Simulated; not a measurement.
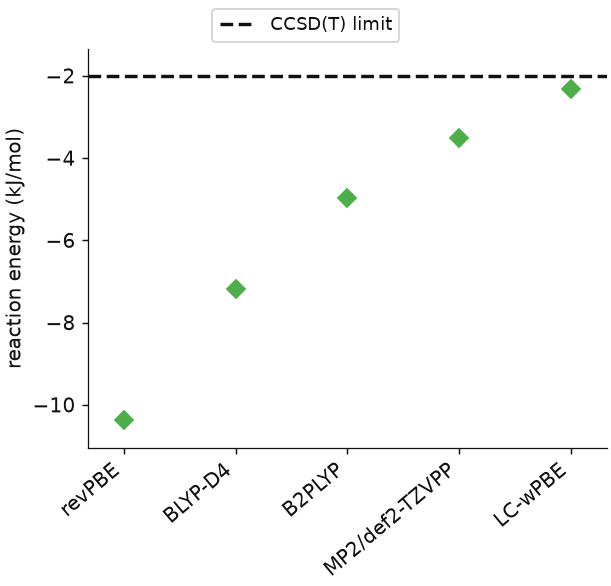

Electronic reaction energy of C₂H₉BOSi (BC(C)O[SiH3]) + GeH₄S₂ (S[S][GeH3]) → CH₆GeS₂ (CS[S][GeH3]) + CH₇BOSi (BCO[SiH3]) (SMILES in brackets) at several levels (functionals in def2-TZVPP unless a basis is named), isolated molecules at PBE0-D4 triple-zeta geometries, minima by their frequencies, no zero-point or thermal terms. The line is frozen-core CCSD(T) at the basis limit (MP2 extrapolated from triple and quadruple zeta, plus CCSD(T) less MP2 in a smaller set). B2PLYP holds a correlation term that converges slowly with the basis, so part of the distance to the limit is basis error. No dispersion term is added to revPBE, B2PLYP and LC-wPBE. The distance of MP2/def2-TZVPP to the limit includes basis error.

What do zero-point energy and temperature add?

Zero-point change 2.9 kJ/mol; at 298.15 K and 1 bar the CCSD(T) limit plus thermal terms gives an enthalpy of reaction of 1.3 and a free energy of 1.7 kJ/mol (harmonic PBE0-D4 modes, ideal gas).

Give the values.

```csv
level,kJ/mol,less CCSD(T) limit
revPBE,−10.4,−8.4
BLYP-D4,−7.2,−5.2
B2PLYP,−5.0,−3.0
MP2/def2-TZVPP,−3.5,−1.5
LC-wPBE,−2.3,−0.3
CCSD(T) limit,−2.0,0.0
```

Caveats: no scalar relativity up to krypton; outer-core shells are correlated without core-valence functions, which makes the correlated values less sure; one conformer of each flexible molecule.
